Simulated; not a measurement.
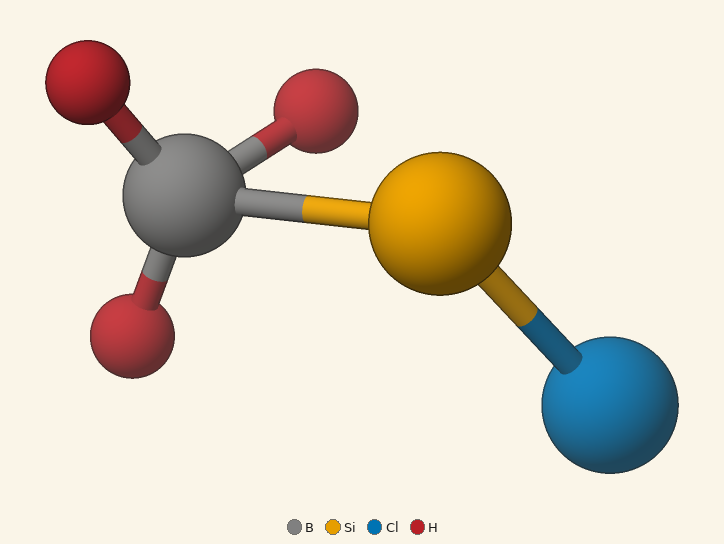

State: neutral, doublet. The computed structure is the end point of a PBE0-D4/def2-TZVP optimisation. No frequency run is at hand to confirm it as a minimum. Method: UKS PBE0-D4/def2-TZVPP.

**Estimate the HOMO energy (Kohn–Sham orbital).**

−6.74 eV.

**What is the ⟨S²⟩ of the determinant?**

0.762.

The PBE0-D4/def2-TZVPP run behind this (6 atoms in its input) needed 2.7 s (wall time) on 2 threads of Intel Xeon Platinum 8488C. The host was shared, and the program was a development build.
